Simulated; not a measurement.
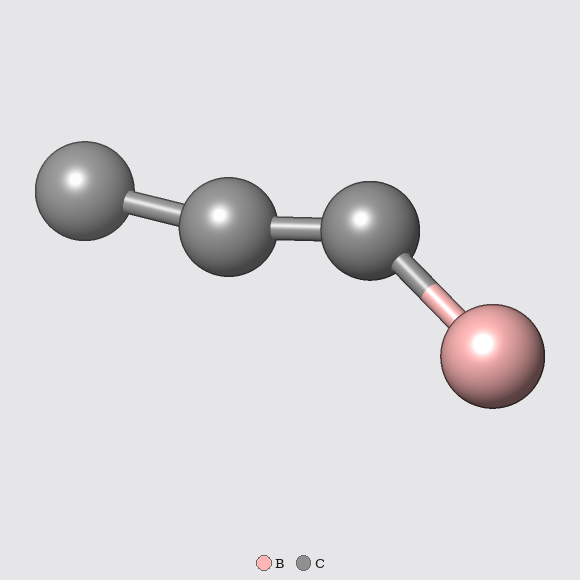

Charge +1, singlet. The geometry was computed by an optimisation with PBE0-D4/def2-TZVP. No frequency run is at hand to confirm it as a minimum. Level of theory: RKS PBE0-D4/def2-TZVPP.

### What is the LUMO energy (Kohn–Sham orbital)?

−11.84 eV.

### Give the HOMO energy (Kohn–Sham orbital) at this level.

−14.38 eV.

Timing: a run of the PBE0-D4/def2-TZVPP calculation behind this (4 atoms in its input) took 0.75 s on 2 threads of Intel Xeon Platinum 8488C. The host was shared, and the program was a development build.
